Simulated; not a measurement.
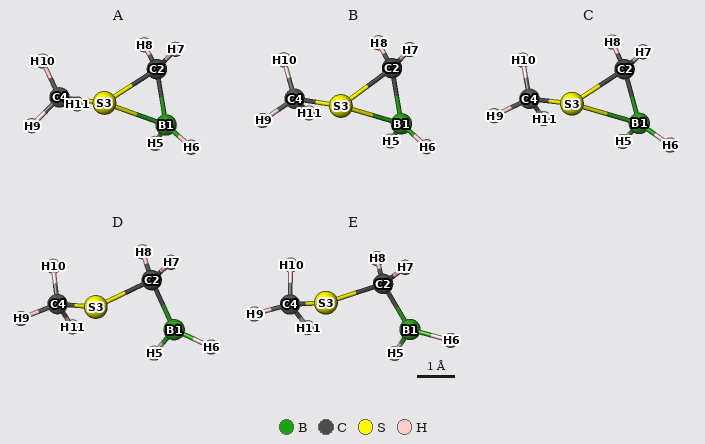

5 geometries from one relaxation of C$_{2}$H$_{7}$BS (coarse preliminary run), in shuffled order. Style: ball-and-stick. Shown at a tilt.

The start comes from a force field.

Method: RKS PBE-D4/def2-SVP. Set-up: force threshold 0.03 eV/Å; at most 200 steps.

### Order the frames from highest to lowest energy.

E, D, C, B, A. They are steps 0, 2, 4, 6, 11, at +0.870 eV, +0.409 eV, +0.112 eV, +0.039 eV relative to the last. After 10 accepted moves (11 points after the start) the energy has fallen by 0.870 eV. Largest force component: 4.3 eV/Å at the start, 0.023 eV/Å at the end. The line search rejected the trial step at point 8 of the run, counted from 0. H6 moves most after the best rigid fit: 0.92 Å. Largest moves by element: H 0.92 Å, S 0.45 Å, C 0.37 Å, B 0.27 Å. Among the contacts that change: B1–S3 2.722 → 2.044 Å, C4–H9 1.035 → 1.106 Å, C4–H10 1.176 → 1.106 Å, C2–S3 1.803 → 1.863 Å. Among the angles between lasting bonds that change: B1–C2–S3 108.4° → 72.4°, B1–C2–H7 108.3° → 121.3°, B1–C2–H8 111.2° → 122.4°. The run took 20 s on 2 threads of Arm Neoverse V2 (shared host).
